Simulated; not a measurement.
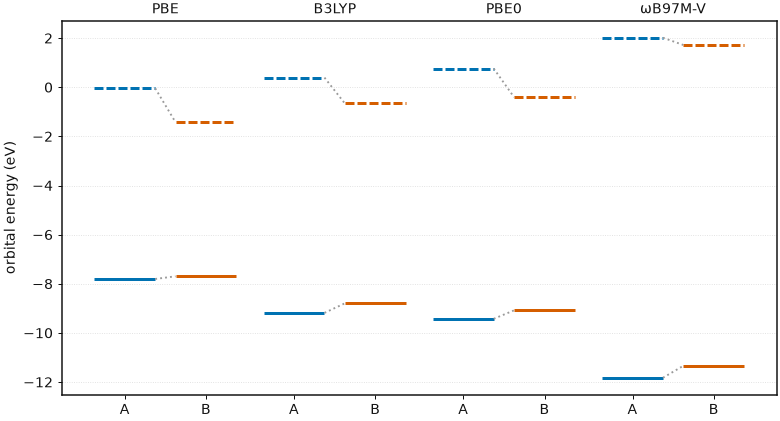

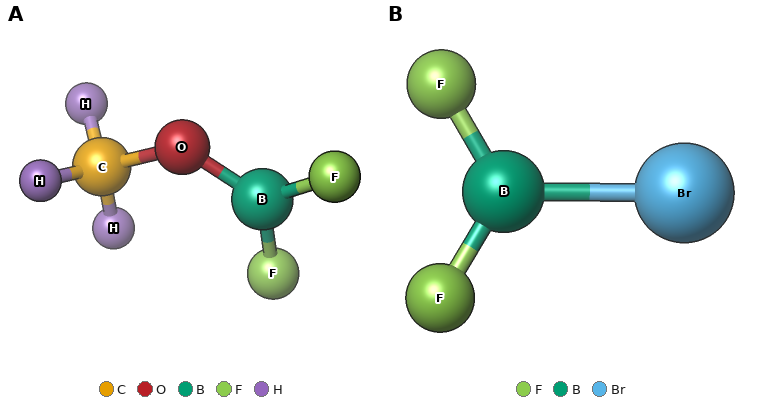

One change: A, CH₃BF₂O (SMILES COB(F)F), becomes B, BBrF₂ (SMILES FB(F)Br). CH₃O (bound through O) on B is replaced by Br. HOMO (solid) and LUMO (dashed) computed in def2-TZVPP at PBE0-D4/def2-TZVP geometries, both minima by their frequencies, gas phase. Empty levels above zero depend strongly on the basis.

What does the change do to HOMO and LUMO?

Answer. PBE: the HOMO rises by 0.11 eV, the LUMO falls by 1.38 eV, and the separation goes from 7.76 to 6.27 eV. B3LYP: the HOMO rises by 0.39 eV, the LUMO falls by 1.05 eV, and the separation goes from 9.58 to 8.14 eV. PBE0: the HOMO rises by 0.34 eV, the LUMO falls by 1.16 eV, and the separation goes from 10.19 to 8.68 eV. ωB97M-V: the HOMO rises by 0.49 eV, the LUMO falls by 0.30 eV, and the separation goes from 13.84 to 13.06 eV.

Do the functionals agree on the effect?

Answer. They agree on the direction for both levels; the HOMO shift lies between 0.11 and 0.49 eV and the LUMO shift between −1.38 and −0.30 eV, while the separations themselves differ by up to 6.8 eV between functionals.

Caveats: one conformer of each flexible molecule.
